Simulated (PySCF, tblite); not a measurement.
# NOF: bond homolysis

What do calculations give for the bond homolysis of NOF (`O=NF`)?

Programs: tblite 0.8.0 and PySCF 2.14.0, with routines of our own; each step states its level. All values are computed. Atoms count from 0.

### Step 1. The system as given

3 atoms, charge 0, multiplicity 1; geometry from: start built from the parent or by distance geometry.

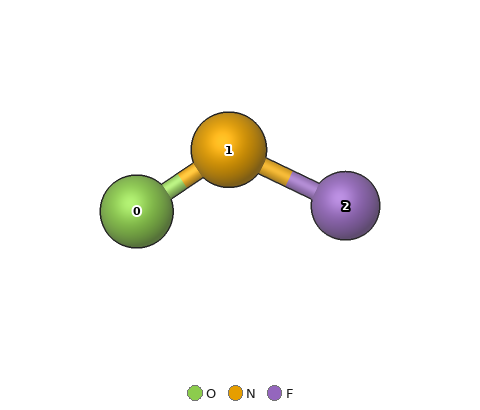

The starting geometry (oxygen green, nitrogen amber, fluorine purple).

### Step 2. Relaxing the molecule with GFN2-xTB

The job: settings as JSON, then the geometry in Å.

```
{"job": {"kind": "relax", "xc": "GFN2-xTB", "basis": "xTB"}, "charge": 0, "multiplicity": 1}
O     -1.051500    -0.225200    -0.005300
N     -0.073200     0.412500    -0.023000
F      1.147700    -0.192300     0.003200
```

On the command line:

```
> OMP_NUM_THREADS=1 python redox_run.py task.json out
```

One launch serves the whole session: the jobs run in the order shown.

What it wrote:

```text
step      E/eV     max force
  0    -314.86915    3.405
  1    -315.05269    1.511
  2    -315.10277    0.384
  3    -315.10228    0.620
  4    -315.10424    0.022
  5    -315.10425    0.006
```

Step by step:

| step | energy from step 0 (eV) | largest force (eV/Å) |
| --- | --- | --- |
| 0 | 0.0000 | 3.4051 |
| 1 | -0.1835 | 1.5109 |
| 2 | -0.2336 | 0.3838 |
| 3 | -0.2331 | 0.6201 |
| 4 | -0.2351 | 0.0224 |
| 5 | -0.2351 | 0.0060 |

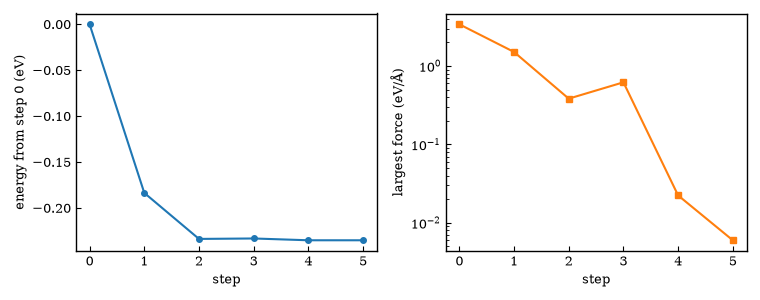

Energy and largest force along the relaxation.

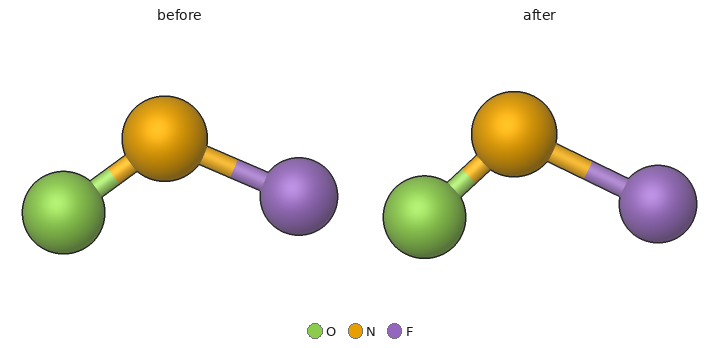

Before and after, at one scale.

Close pairs (by a distance rule), those that changed most:

| bond | before (Å) | after (Å) | change (Å) |
| --- | --- | --- | --- |
| N1–F2 | 1.363 | 1.492 | +0.129 |
| O0–N1 | 1.168 | 1.139 | -0.029 |

The end geometry stands in the next job.

### Step 3. Vibrational analysis with GFN2-xTB

The job: settings as JSON, then the geometry in Å.

```
{"job": {"kind": "ir", "xc": "GFN2-xTB", "basis": "xTB"}, "charge": 0, "multiplicity": 1}
O     -1.011046    -0.246094    -0.004386
N     -0.135453     0.481775    -0.025678
F      1.169461    -0.240756     0.004957
```

What it wrote:

```text
mode    cm-1     km/mol
  1     535.9    115.63
  2     753.2    184.12
  3    1847.9    304.85
ZPE 18.763  H(298)-E 29.449  G(298)-E -44.434 kJ/mol  S 247.80 J/(mol K)
```

Which atoms move in the most intense modes:

| cm⁻¹ | km/mol | atoms |
| --- | --- | --- |
| 536 | 115.6 | F2 59 %, O0 26 %, N1 15 % |
| 753 | 184.1 | N1 67 %, O0 20 %, F2 14 % |
| 1848 | 304.9 | N1 52 %, O0 47 % |

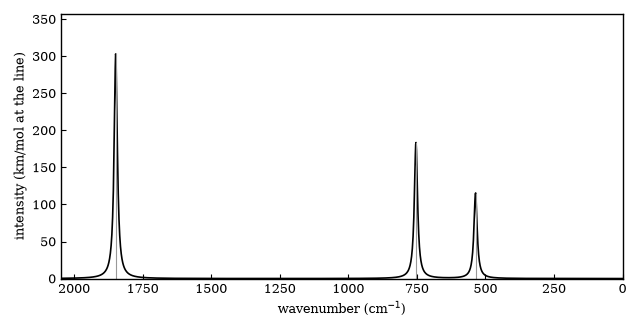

The infrared spectrum from these modes, unscaled. Lines are broadened to a width of 14 cm⁻¹ (Lorentzian).

### Step 4. Optimising the geometry at PBE0-D3(BJ)/def2-SVP

The job: settings as JSON, then the geometry in Å.

```
{"job": {"xc": "PBE0", "basis": "def2-SVP", "d3": "d3bj", "grid": 1, "kind": "geom"}, "charge": 0, "multiplicity": 1}
O     -1.011046    -0.246094    -0.004386
N     -0.135453     0.481775    -0.025678
F      1.169461    -0.240756     0.004957
```

What it wrote:

```text
step   0  E = -229.29575711  max force = 0.014982
step   1  E = -229.29616655  max force = 0.008036
step   2  E = -229.29631089  max force = 0.006791
step   3  E = -229.29634659  max force = 0.002574
step   4  E = -229.29635402  max force = 0.000072
optimisation converged
```

Run time: 2 s. Hardware: 1 thread of Arm Neoverse V1, shared host.

Step by step:

| step | energy from step 0 (eV) | largest force component (eV/Å) |
| --- | --- | --- |
| 0 | 0.0000 | 0.7704 |
| 1 | -0.0111 | 0.4132 |
| 2 | -0.0151 | 0.3492 |
| 3 | -0.0160 | 0.1324 |
| 4 | -0.0162 | 0.0037 |

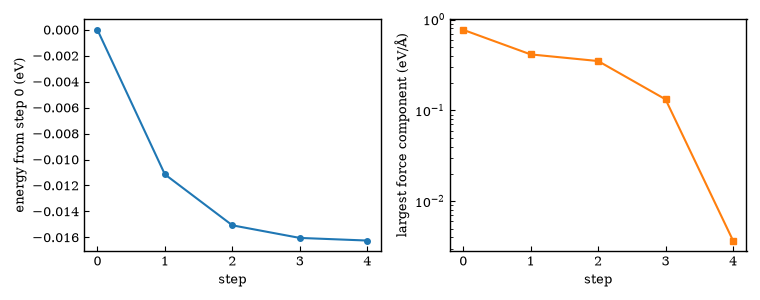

Energy and largest force along the relaxation.

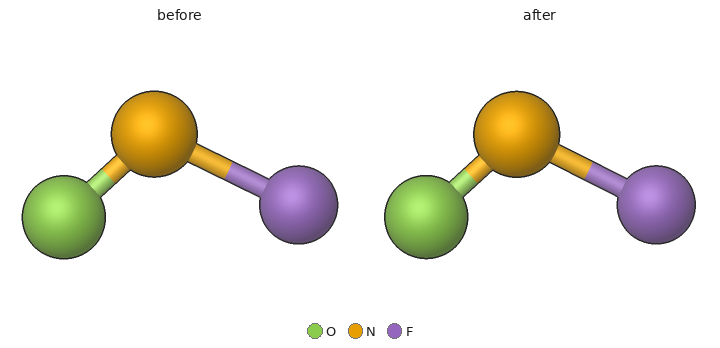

Before and after, at one scale.

Distances of close pairs at the start and the end, largest changes first:

| bond | before (Å) | after (Å) | change (Å) |
| --- | --- | --- | --- |
| N1–F2 | 1.492 | 1.451 | -0.041 |
| O0–N1 | 1.139 | 1.136 | -0.003 |

The next job starts from the end point, and lists it.

| at the end point | value |
| --- | --- |
| point group (found at 0.08 Å tolerance) | Cs |
| rotational constants (GHz, main isotopes) | 99.225, 12.470, 11.077 |
| dipole moment (D) | 0.98 |

### Step 5. Harmonic vibrations (NOF): PBE0-D3(BJ)/def2-SVP

The job: settings as JSON, then the geometry in Å.

```
{"job": {"xc": "PBE0", "basis": "def2-SVP", "d3": "d3bj", "grid": 2, "kind": "hessian"}, "charge": 0, "multiplicity": 1}
O     -0.996213    -0.244808    -0.002090
N     -0.120499     0.478920    -0.024354
F      1.139674    -0.239187     0.001337
```

What it wrote:

```text
coarse grid: 3240 points
cycle   1  E = -229.1089927931  dE =  4.967e-01  |g| = 9.072e-01  |ddm| = 2.106e+00
cycle   2  E = -228.6111001508  dE =  4.979e-01  |g| = 1.916e+00  |ddm| = 1.621e+00
cycle   3  E = -229.2608631526  dE = -6.498e-01  |g| = 1.335e-01  |ddm| = 1.137e+00
cycle   4  E = -229.2589379335  dE =  1.925e-03  |g| = 1.720e-01  |ddm| = 2.101e-01
cycle   5  E = -229.2643471366  dE = -5.409e-03  |g| = 9.197e-03  |ddm| = 1.089e-01
cycle   6  E = -229.2643644138  dE = -1.728e-05  |g| = 9.101e-04  |ddm| = 7.262e-03
cycle   7  E = -229.2643648558  dE = -4.420e-07  |g| = 3.522e-04  |ddm| = 1.825e-03
final grid: 33808 points
cycle   8  E = -229.2963337781  dE =  1.174e-05  |g| = 1.118e-02  |ddm| = 1.208e-02
cycle   9  E = -229.2962353978  dE =  9.838e-05  |g| = 2.587e-02  |ddm| = 2.126e-02
cycle  10  E = -229.2963554664  dE = -1.201e-04  |g| = 1.899e-03  |ddm| = 1.564e-02
cycle  11  E = -229.2963560967  dE = -6.303e-07  |g| = 1.511e-04  |ddm| = 1.302e-03
cycle  12  E = -229.2963561014  dE = -4.695e-09  |g| = 3.618e-05  |ddm| = 1.613e-04
cycle  13  E = -229.2963561017  dE = -2.903e-10  |g| = 9.175e-06  |ddm| = 3.379e-05
cycle  14  E = -229.2963561017  dE = -1.921e-11  |g| = 1.035e-06  |ddm| = 9.478e-06
converged SCF energy = -229.2963561017

mode    cm-1
  1     589.7
  2     861.4
  3    2002.8
ZPE 20.659  H(298)-E 31.175  G(298)-E -42.349 kJ/mol  S 246.60 J/(mol K)
```

It took 4 s on 1 thread of Arm Neoverse V1, shared host.

Zero-point energy 20.66 kJ/mol (xTB gave 18.76).

### Step 6. Single point (NOF): M06-2X/def2-TZVP

Geometry: PBE0-D3(BJ)/def2-SVP.

The job: settings as JSON, then the geometry in Å.

```
{"job": {"kind": "sp", "xc": "M06-2X", "basis": "def2-TZVP", "grid": 3}, "charge": 0, "multiplicity": 1}
O     -0.996213    -0.244808    -0.002090
N     -0.120499     0.478920    -0.024354
F      1.139674    -0.239187     0.001337
```

What it wrote:

```text
coarse grid: 15600 points
cycle   1  E = -229.5691613788  dE =  4.871e-01  |g| = 9.038e-01  |ddm| = 1.648e+00
cycle   2  E = -229.3471856025  dE =  2.220e-01  |g| = 1.548e+00  |ddm| = 1.011e+00
cycle   3  E = -229.7209686920  dE = -3.738e-01  |g| = 6.347e-02  |ddm| = 5.944e-01
cycle   4  E = -229.7216060683  dE = -6.374e-04  |g| = 3.691e-02  |ddm| = 5.253e-02
cycle   5  E = -229.7217936180  dE = -1.875e-04  |g| = 2.153e-02  |ddm| = 2.651e-02
cycle   6  E = -229.7218769143  dE = -8.330e-05  |g| = 4.107e-03  |ddm| = 1.057e-02
cycle   7  E = -229.7218879550  dE = -1.104e-05  |g| = 1.066e-03  |ddm| = 7.114e-03
cycle   8  E = -229.7218889947  dE = -1.040e-06  |g| = 1.997e-04  |ddm| = 2.534e-03
final grid: 42248 points
cycle   9  E = -229.7220912175  dE = -2.289e-06  |g| = 1.137e-03  |ddm| = 6.474e-03
cycle  10  E = -229.7220911420  dE =  7.552e-08  |g| = 1.369e-03  |ddm| = 1.053e-03
cycle  11  E = -229.7220913993  dE = -2.573e-07  |g| = 1.876e-04  |ddm| = 6.137e-04
cycle  12  E = -229.7220914054  dE = -6.145e-09  |g| = 6.784e-05  |ddm| = 1.172e-04
converged SCF energy = -229.7220914054
```

Run time: 1.6 s. Hardware: 1 thread of Arm Neoverse V1, shared host.

### Step 7. Relaxing the molecule with GFN2-xTB

This step treats NO radical, labelled `[N]=O` (the label fixes atoms and charge, not where charge and spin sit).

The job: settings as JSON, then the geometry in Å.

```
{"job": {"kind": "relax", "xc": "GFN2-xTB", "basis": "xTB"}, "charge": 0, "multiplicity": 2}
O     -0.980000    -0.250900    -0.007400
N     -0.131200     0.487600    -0.047400
```

What it wrote:

```text
step      E/eV     max force
  0    -185.75914    3.455
  1    -185.59641    5.668
  2    -185.80557    0.784
  3    -185.80838    0.224
  4    -185.80862    0.006
```

Step by step: (the energy doesn't fall at every step)

| step | energy from step 0 (eV) | largest force (eV/Å) |
| --- | --- | --- |
| 0 | 0.0000 | 3.4555 |
| 1 | 0.1627 | 5.6677 |
| 2 | -0.0464 | 0.7837 |
| 3 | -0.0492 | 0.2241 |
| 4 | -0.0495 | 0.0064 |

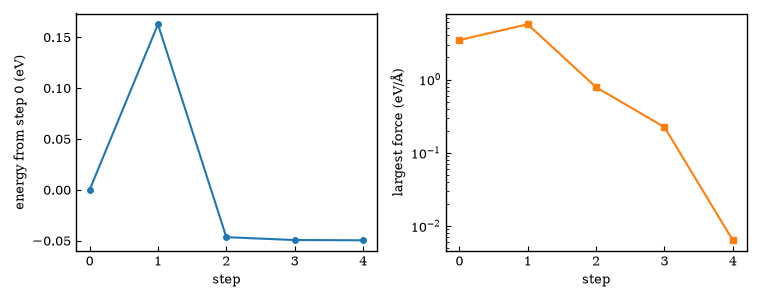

Energy and force, step by step.

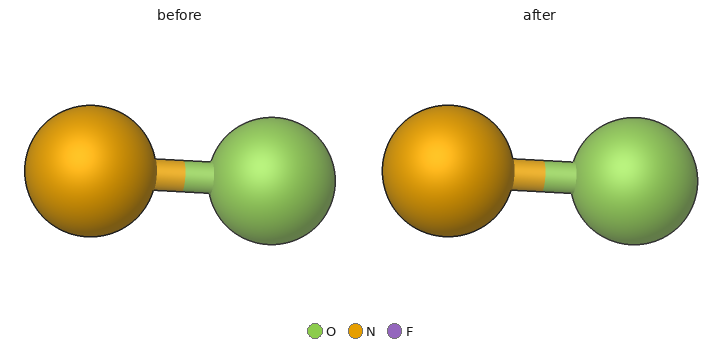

Before and after, at one scale.

The bond:

| bond | before (Å) | after (Å) | change (Å) |
| --- | --- | --- | --- |
| O0–N1 | 1.126 | 1.156 | +0.030 |

The next job starts from the end point, and lists it.

### Step 8. Harmonic vibrations with GFN2-xTB

The job: settings as JSON, then the geometry in Å.

```
{"job": {"kind": "ir", "xc": "GFN2-xTB", "basis": "xTB"}, "charge": 0, "multiplicity": 2}
O     -0.991181    -0.260681    -0.006843
N     -0.120017     0.497329    -0.047898
```

What it wrote:

```text
mode    cm-1     km/mol
  1    1950.6     21.01
ZPE 11.667  H(298)-E 20.346  G(298)-E -42.594 kJ/mol  S 211.10 J/(mol K)
```

The strongest bands and the atoms that carry them (share of the mass-weighted mode):

| cm⁻¹ | km/mol | atoms |
| --- | --- | --- |
| 1951 | 21.0 | N1 53 %, O0 47 % |

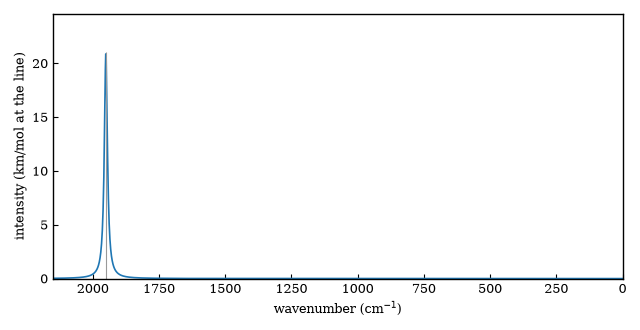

The infrared spectrum from these modes, unscaled. Lines are broadened to a width of 14 cm⁻¹ (Lorentzian).

### Step 9. Relaxing the molecule at PBE0-D3(BJ)/def2-SVP

This step treats NO radical, labelled `[N]=O` (the label fixes atoms and charge, not where charge and spin sit).

The job: settings as JSON, then the geometry in Å.

```
{"job": {"xc": "PBE0", "basis": "def2-SVP", "d3": "d3bj", "grid": 1, "kind": "geom"}, "charge": 0, "multiplicity": 2}
O     -0.991181    -0.260681    -0.006843
N     -0.120017     0.497329    -0.047898
```

What it wrote:

```text
step   0  E = -129.65068124  max force = 0.022362
step   1  E = -129.65104591  max force = 0.002219
step   2  E = -129.65104817  max force = 0.000235
optimisation converged
```

Run time: 0.81 s. Hardware: 1 thread of Arm Neoverse V1, shared host.

The steps of the relaxation:

| step | energy from step 0 (eV) | largest force component (eV/Å) |
| --- | --- | --- |
| 0 | 0.0000 | 1.1499 |
| 1 | -0.0099 | 0.1141 |
| 2 | -0.0100 | 0.0121 |

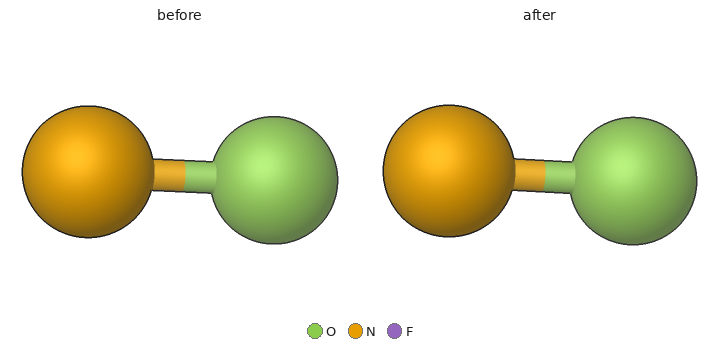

The geometry before (left) and after (right).

The bond:

| bond | before (Å) | after (Å) | change (Å) |
| --- | --- | --- | --- |
| O0–N1 | 1.156 | 1.142 | -0.013 |

The next job starts from the end point, and lists it.

| at the end point | value |
| --- | --- |
| point group (found at 0.08 Å tolerance) | Cinfv |
| rotational constants (GHz, main isotopes) | 51.879, 51.879 |
| dipole moment (D) | 0.11 |
| ⟨S²⟩ | 0.753 |

### Step 10. Harmonic vibrations (NO radical): PBE0-D3(BJ)/def2-SVP

The job: settings as JSON, then the geometry in Å.

```
{"job": {"xc": "PBE0", "basis": "def2-SVP", "d3": "d3bj", "grid": 2, "kind": "hessian"}, "charge": 0, "multiplicity": 2}
O     -0.982066    -0.261181    -0.010685
N     -0.129132     0.497829    -0.044056
```

What it wrote:

```text
coarse grid: 2152 points
cycle   1  E = -129.5894150493  dE =  2.384e-01  |g| = 3.317e-01  |ddm| = 1.338e+00
cycle   2  E = -129.4187022333  dE =  1.707e-01  |g| = 7.595e-01  |ddm| = 5.732e-01
cycle   3  E = -129.6302621270  dE = -2.116e-01  |g| = 3.839e-02  |ddm| = 4.231e-01
cycle   4  E = -129.6307983142  dE = -5.362e-04  |g| = 7.839e-03  |ddm| = 2.828e-02
cycle   5  E = -129.6308303582  dE = -3.204e-05  |g| = 2.248e-03  |ddm| = 9.841e-03
cycle   6  E = -129.6308343823  dE = -4.024e-06  |g| = 6.298e-04  |ddm| = 3.009e-03
final grid: 22200 points
cycle   7  E = -129.6510388983  dE =  9.030e-06  |g| = 6.821e-03  |ddm| = 6.933e-03
cycle   8  E = -129.6509649528  dE =  7.395e-05  |g| = 1.580e-02  |ddm| = 1.207e-02
cycle   9  E = -129.6510560040  dE = -9.105e-05  |g| = 2.578e-04  |ddm| = 8.627e-03
cycle  10  E = -129.6510560990  dE = -9.501e-08  |g| = 1.475e-04  |ddm| = 3.825e-04
cycle  11  E = -129.6510561811  dE = -8.207e-08  |g| = 5.255e-05  |ddm| = 5.182e-04
cycle  12  E = -129.6510561911  dE = -1.003e-08  |g| = 1.605e-05  |ddm| = 2.211e-04
cycle  13  E = -129.6510561914  dE = -2.835e-10  |g| = 1.453e-06  |ddm| = 3.674e-05
cycle  14  E = -129.6510561914  dE = -2.558e-12  |g| = 6.554e-07  |ddm| = 3.577e-06
converged SCF energy = -129.6510561914

mode    cm-1
  1    2100.4
ZPE 12.563  H(298)-E 21.240  G(298)-E -41.641 kJ/mol  S 210.91 J/(mol K)
```

Wall time 2.1 s (1 thread of Arm Neoverse V1, shared host).

Zero-point energy 12.56 kJ/mol (xTB gave 11.67).

### Step 11. Single point (NO radical): M06-2X/def2-TZVP

Geometry: PBE0-D3(BJ)/def2-SVP.

The job: settings as JSON, then the geometry in Å.

```
{"job": {"kind": "sp", "xc": "M06-2X", "basis": "def2-TZVP", "grid": 3}, "charge": 0, "multiplicity": 2}
O     -0.982066    -0.261181    -0.010685
N     -0.129132     0.497829    -0.044056
```

What it wrote:

```text
coarse grid: 10304 points
cycle   1  E = -129.8473175990  dE =  2.268e-01  |g| = 3.504e-01  |ddm| = 1.055e+00
cycle   2  E = -129.7744672552  dE =  7.285e-02  |g| = 6.022e-01  |ddm| = 3.954e-01
cycle   3  E = -129.8941151737  dE = -1.196e-01  |g| = 5.371e-02  |ddm| = 2.392e-01
cycle   4  E = -129.8950627385  dE = -9.476e-04  |g| = 1.297e-02  |ddm| = 3.138e-02
cycle   5  E = -129.8951449481  dE = -8.221e-05  |g| = 2.976e-03  |ddm| = 1.296e-02
cycle   6  E = -129.8951532643  dE = -8.316e-06  |g| = 9.206e-04  |ddm| = 3.717e-03
final grid: 27984 points
cycle   7  E = -129.8952114598  dE = -3.736e-06  |g| = 1.102e-03  |ddm| = 4.105e-03
cycle   8  E = -129.8952121547  dE = -6.949e-07  |g| = 1.381e-03  |ddm| = 1.263e-03
cycle   9  E = -129.8952129168  dE = -7.621e-07  |g| = 4.622e-04  |ddm| = 6.170e-04
cycle  10  E = -129.8952134267  dE = -5.099e-07  |g| = 2.076e-04  |ddm| = 8.387e-04
cycle  11  E = -129.8952135537  dE = -1.270e-07  |g| = 5.206e-05  |ddm| = 5.144e-04
cycle  12  E = -129.8952135619  dE = -8.147e-09  |g| = 7.898e-06  |ddm| = 1.465e-04
converged SCF energy = -129.8952135619
```

Run time: 1.4 s. Hardware: 1 thread of Arm Neoverse V1, shared host.

### Step 12. Bond homolysis: M06-2X/def2-TZVP

This step combines the energies above: geometries from PBE0-D3(BJ)/def2-SVP, zero-point and thermal terms from PBE0-D3(BJ)/def2-SVP.

The job: settings as JSON, then the geometry in Å.

```
{"job": {"kind": "bd", "cap": 8, "geom": {"xc": "PBE0", "basis": "def2-SVP", "d3": "d3bj", "grid": 1}, "hess": 1, "level": {"xc": "M06-2X", "basis": "def2-TZVP", "grid": 3}}, "charge": 0, "multiplicity": 1}
O     -0.996213    -0.244808    -0.002090
N     -0.120499     0.478920    -0.024354
F      1.139674    -0.239187     0.001337
```

Output (the driver's rows laid out field by field):

```text
homolysis bond by bond, M06-2X/def2-TZVP // PBE0-D3(BJ)/def2-SVP

row 1
  atoms                   1 2
  elements                N F
  length                  1.4506
  fragments               formula NO, charge 0, multiplicity 2, smiles [N]=O, kept yes, pieces 1, point_group Cinfv, largest_spin N 0.691; formula F, charge 0, multiplicity 2, smiles [F], kept yes, pieces 1
  electronic              244.55
  zero_kelvin             236.45
  enthalpy                240.81
  free_energy             203.61
```

It took 13 s on 1 thread of Arm Neoverse V1, shared host.

Some single points behind these values are not shown above.

Dissociation energies (kJ/mol, gas phase, 298 K for the thermal columns):

| bond | fragments | electronic | enthalpy | free energy |
| --- | --- | --- | --- | --- |
| N1–F2 | [N]=O + [F] | 244.6 | 240.8 | 203.6 |

### Step 13. Single point (NOF): PBE-D3(BJ)/cc-pVTZ

Geometry: PBE0-D3(BJ)/def2-SVP.

The job: settings as JSON, then the geometry in Å.

```
{"job": {"kind": "sp", "xc": "PBE", "basis": "cc-pVTZ", "d3": "d3bj", "grid": 2, "scf": {"guess": "huckel"}}, "charge": 0, "multiplicity": 1}
O     -0.996213    -0.244808    -0.002090
N     -0.120499     0.478920    -0.024354
F      1.139674    -0.239187     0.001337
```

What it wrote:

```text
final grid: 33808 points
cycle   1  E = -223.5010875019  dE =  4.947e+00  |g| = 5.580e+00  |ddm| = 7.976e+00
cycle   2  E = -210.2358696132  dE =  1.327e+01  |g| = 9.009e+00  |ddm| = 1.843e+01
cycle   3  E = -227.5838174475  dE = -1.735e+01  |g| = 3.273e+00  |ddm| = 1.514e+01
cycle   4  E = -226.8169232838  dE =  7.669e-01  |g| = 3.455e+00  |ddm| = 5.909e+00
cycle   5  E = -229.3025993212  dE = -2.486e+00  |g| = 1.302e+00  |ddm| = 4.369e+00
cycle   6  E = -229.5821084608  dE = -2.795e-01  |g| = 2.566e-01  |ddm| = 1.486e+00
cycle   7  E = -229.5913844618  dE = -9.276e-03  |g| = 7.674e-02  |ddm| = 3.616e-01
cycle   8  E = -229.5923837238  dE = -9.993e-04  |g| = 1.398e-02  |ddm| = 8.938e-02
cycle   9  E = -229.5924010126  dE = -1.729e-05  |g| = 8.575e-03  |ddm| = 1.122e-02
cycle  10  E = -229.5924120779  dE = -1.107e-05  |g| = 2.979e-03  |ddm| = 5.495e-03
cycle  11  E = -229.5924137770  dE = -1.699e-06  |g| = 2.887e-04  |ddm| = 3.012e-03
cycle  12  E = -229.5924137926  dE = -1.552e-08  |g| = 5.819e-05  |ddm| = 3.546e-04
cycle  13  E = -229.5924137932  dE = -6.323e-10  |g| = 8.807e-06  |ddm| = 6.061e-05
converged SCF energy = -229.5924137932
```

Wall time 1.7 s (1 thread of Arm Neoverse V1, shared host).

(Part 1 of 2 ends here.)
